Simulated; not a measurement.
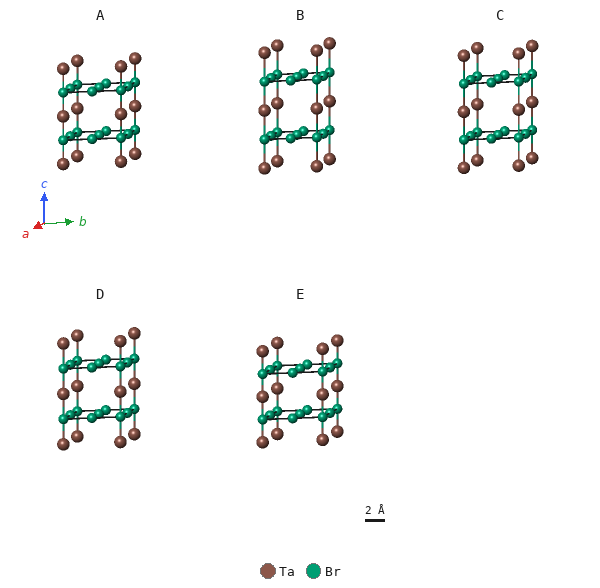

5 geometries from one relaxation of solid TaBr₄ (a generated structure, set up in P6/mmm) (coarse preliminary run), in shuffled order. The picture is a ball-and-stick view of the cell of the calculation, seen slightly off an axis.

Method: DFT PBE, scalar-relativistic, plane waves, PAW. (plane-wave cutoff 420 eV; k-point mesh 3 × 3 × 4; occupations gaussian; smearing width 0.1 eV; collinear spin; cell and atoms relaxed; force threshold 0.04 eV/Å; at most 70 steps)

Order the frames from highest to lowest energy.

B, C, D, A, E. They are steps 0, 1, 3, 4, 8, at +696 meV per atom, +475 meV per atom, +168 meV per atom, +54.8 meV per atom relative to the last. The atoms keep their places relative to the cell (all moves are under 0.005 Å). The volume changes by +3.6 %, with a = b 5.766 → 6.616 Å (+14.7 %), c 6.172 → 4.859 Å (−21.3 %). Some distances before and after: Br–Ta 3.086 → 2.430 Å, Br–Br 2.883 → 3.308 Å. The space group stays P6/mmm (No. 191). After 6 accepted moves (8 points after the start) the energy has fallen by 696 meV per atom. All forces vanish by symmetry, so only the cell relaxes. The pressure goes from 4.59 to 0.08 GPa. The line search rejected the trial step at point 6 of the run, counted from 0. At 1 point the geometry stayed and the basis and grid were re-selected for the new cell (energy shift of 2.2 meV per atom at most each time).

The PBE cell relaxation behind this (5 atoms in its input) needed 59 s of wall time on one thread of Arm Neoverse V2, with a peak memory of 0.46 GiB. The command was `dft run input.yaml --threads 1 --pin off --max-ram 2048MiB --backend cpu --events-out ev --progress --plain --runs-dir out`. The host was shared with other jobs. The program was a development build.
